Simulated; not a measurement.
**Run report: TaCl₄, single-point calculation**

The run: single-point calculation of TaCl₄, multiplicity 2. Method and program: B2PLYP/def2-SVP, UKS, core potentials def2-SVP.

The geometry was optimised with B3LYP/def2-SVP.

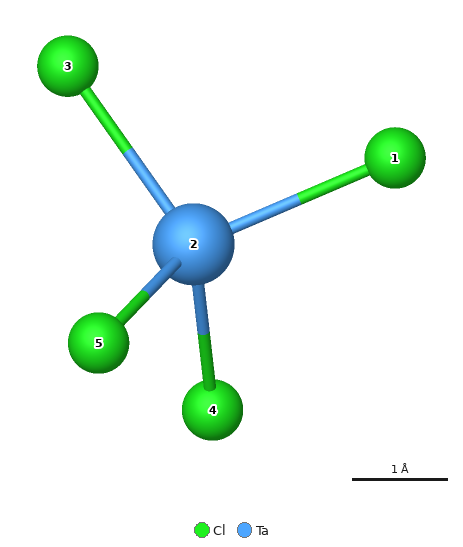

The structure as given in the input (ball-and-stick view, seen at a tilt; atoms are numbered from 1 in the order of the input). Sticks mark near contacts. Bond lengths as drawn: Cl–Ta 2.31 Å.

Input file:
```yaml
crystal:
  periodic: [false, false, false]
  atoms:
    - {symbol: Cl, position_ang: [-0.809864, -2.016826, 1.328075]}
    - {symbol: Ta, position_ang: [0.263222, -0.301390, 0.216216]}
    - {symbol: Cl, position_ang: [-0.262370, -0.763075, -1.984033]}
    - {symbol: Cl, position_ang: [-0.419978, 1.544035, 1.423752]}
    - {symbol: Cl, position_ang: [2.544910, 0.030496, 0.096940]}
basis:
  gaussian:
    orbitals: def2-SVP
magnetization:
  spin_polarized: true
  initial_magnetization: 1
hamiltonian:
  xc: {name: B2PLYP}
correlation:
  frozen_orbitals: {Cl: 5, Ta: 0}
```

Machine: 8 threads of Arm Neoverse V1, 24 GiB of memory available, shared host.

Launch command:
```bash
dft run in.yaml --threads 8 --pin off --max-ram 17400MiB --events-out events.jsonl --progress --plain --runs-dir runs
```

The program's output:
```
Functional definition: B2PLYP
  name "B2PLYP"
  parameter a = 0.53
  parameter c = 0.27
  exchange = (1 - a)*b88_x + a*exact_x
  correlation = (1 - c)*lyp_c + c*(mp2_os + mp2_ss)
949 factors; integrals over basis functions are off by at most 9.3e-4 eV
mean field evaluation 1: about -51602.9319 eV, gradient 2.0e1 eV
mean field evaluation 2: about -51603.1643 eV, gradient 2.1e1 eV
mean field evaluation 4: about -51605.7903 eV, gradient 1.6e0 eV
mean field evaluation 8: about -51605.8377 eV, gradient 2.2e-1 eV
mean field evaluation 16: about -51605.8389 eV, gradient 1.3e-3 eV
mean field evaluation 32: about -51605.8389 eV, gradient 8.8e-6 eV
mean field -51605.83890375 eV, -1896.4796000187 hartree, gradient 3.4e-6 eV, S^2 0.753223; 6 other end points of the search recorded, 0 dependent functions left out
20 core orbitals not correlated: weight in the atoms' cores, before any rotation towards them, 1.000 or more for the frozen orbitals, at most 0.000 for the correlated occupied ones
reference -51605.83908293 eV, -1896.4796066037 hartree; 21, 20 occupied and 63, 64 virtual orbitals, 949 factors
second order -26.29499705 eV of doubles, -0.00000000 eV of singles
Total energy: -51612.93873213 eV, -1896.7405138996 hartree
```

Key numbers:

- outcome: converged
- total energy: −1896.740514 hartree
- SCF energy: −1896.479607 hartree
- basis functions: 104
- ⟨S²⟩: 0.753
- SCF solution under orbital rotations: stable
- wall time: 4.5 s (CPU time 31 s)
- peak memory: 0.39 GiB
